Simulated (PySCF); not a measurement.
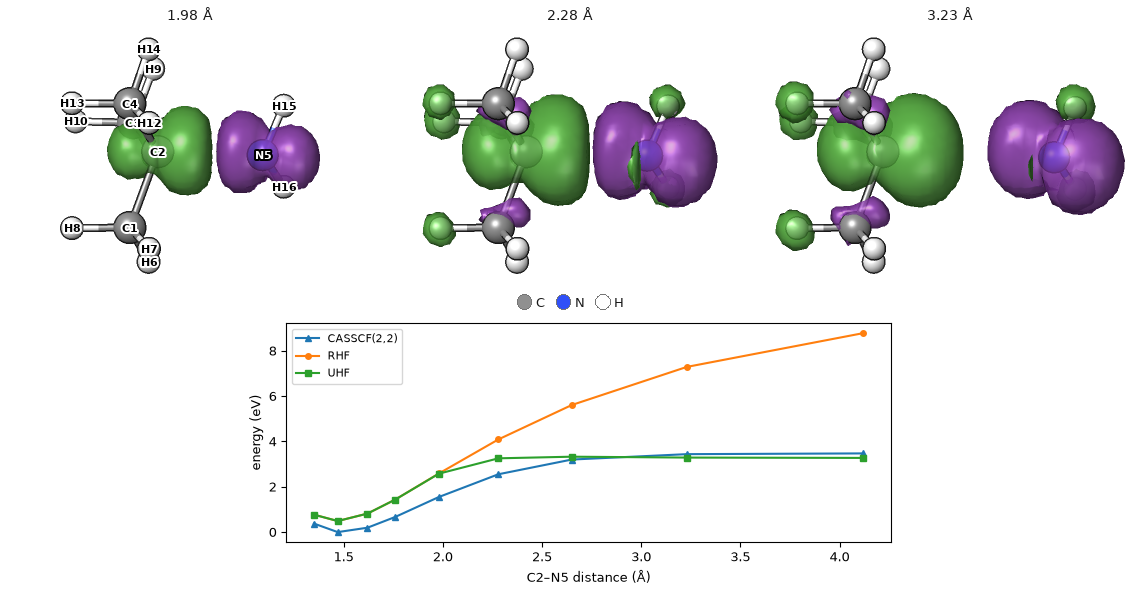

*C4H11N, SMILES `CC(C)(C)N`. Rigid stretch of the C2–N5 bond. Broken-symmetry UHF spin density at ±0.03 e/Å³ (purple: α, green: β). Below: energies along the scan, from the lowest point of the three curves.*

Level of theory: 6-31G* basis (PySCF), at a geometry from GFN2-xTB. No frequency check shows the geometry to be a minimum.

Input script:

```python
import numpy as np
from pyscf import gto, scf, mcscf

mol = gto.M(atom='''
C     -1.25251    -0.79355     0.36734
C      0.00002    -0.00403    -0.01948
C     -0.00100     1.35600     0.69918
C      1.25356    -0.79189     0.36737
N     -0.00006     0.13504    -1.47256
H     -2.14944    -0.23247     0.11327
H     -1.27187    -1.73525    -0.17395
H     -1.26203    -0.99715     1.43471
H      0.88231     1.93173     0.42554
H     -0.00057     1.21960     1.77771
H     -0.88486     1.93056     0.42552
H      1.27418    -1.73357    -0.17391
H      1.26332    -0.99549     1.43474
H      2.14976    -0.22963     0.11333
H      0.81942     0.64917    -1.77776
H     -0.82021     0.64809    -1.77778
''', basis='6-31g*', charge=0, spin=0, verbose=4)
# stretch the bond between atoms 2 and 5, from long to short, fragments rigid
a, b, move = 1, 4, [4, 14, 15]
xyz = mol.atom_coords(unit='Angstrom')
u = xyz[b] - xyz[a]
r0 = np.linalg.norm(u)
rows, last, dm_u = [], None, None
for r in [4.12, 3.23, 2.65, 2.28, 1.98, 1.76, 1.62, 1.47, 1.35]:
    new = xyz.copy()
    new[move] += u / r0 * (r - r0)
    m = mol.set_geom_(new, unit='Angstrom', inplace=False)
    rhf = scf.RHF(m).density_fit(auxbasis='def2-universal-jkfit').run()
    uhf = scf.UHF(m).density_fit(auxbasis='def2-universal-jkfit').newton()
    if dm_u is None:
        c = rhf.mo_coeff
        h = m.nelectron // 2 - 1
        ca, cb = c.copy(), c.copy()
        ca[:, h], cb[:, h] = (c[:, h] + c[:, h + 1]) / 2**.5, (c[:, h] - c[:, h + 1]) / 2**.5
        dm_u = np.array([x[:, :h + 1] @ x[:, :h + 1].T for x in (ca, cb)])
    uhf.kernel(dm0=dm_u)
    for _ in range(3):
        c, _, stable, _ = uhf.stability(return_status=True)
        if stable:
            break
        uhf.kernel(c, uhf.mo_occ)
    dm_u = uhf.make_rdm1()
    mc = mcscf.CASSCF(rhf, 2, 2)
    mc.natorb = True
    mc.fix_spin_(ss=0)
    guess = mcscf.addons.make_natural_orbitals(uhf)[1] if last is None else mcscf.project_init_guess(mc, last.mo_coeff, last.mol)
    mc.kernel(guess)
    last = mc
    act = slice(mc.ncore, mc.ncore + mc.ncas)
    print('r %.3f  RHF %.6f  UHF %.6f  <S^2> %.3f  CASSCF %.6f  occupations' % (r, rhf.e_tot, uhf.e_tot, uhf.spin_square()[0], mc.e_tot), mc.mo_occ[act].round(4))
    rows.append((new, rhf.e_tot, uhf.e_tot, uhf.spin_square()[0], mc.e_tot, mc.mo_occ[act], mc.mo_coeff[:, act], dm_u[0] - dm_u[1], rhf.converged and uhf.converged and mc.converged))
    np.savez('result.npz', **{k: [row[i] for row in rows] for i, k in enumerate('xyz rhf uhf s2 cas occ c spin ok'.split())})
```

Run with:

```sh
OMP_NUM_THREADS=1 python input.py
```

The run took 88 s on 1 thread of AMD EPYC 9R45 (Zen 5), on a shared host, peak memory 0.42 GiB.

> How does the broken-symmetry solution share the spin, and how far is it from a pure singlet?

At 3.23 Å excess α spin lies mostly on N5 and excess β on C2; the two could be swapped at no cost. ⟨S²⟩ is 0.10 at 1.98 Å, 0.75 at 2.28 Å and 1.01 at 3.23 Å, against 0 for a pure singlet and 1 for an equal mix of singlet and triplet.

> Where does the UHF solution part from RHF?

Between 1.76 Å (⟨S²⟩ = 0, the two coincide) and 1.98 Å (⟨S²⟩ = 0.10); at 4.12 Å ⟨S²⟩ is 1.02 and UHF lies 5.5 eV below RHF.

> How much energy does the stretch cost?

By CASSCF, 3.5 eV from the lowest point of the scan (1.47 Å) to 4.12 Å; RHF gives 8.3 eV from its own lowest point. The fragments aren't relaxed and dynamic correlation is missing, so this isn't a bond dissociation energy.
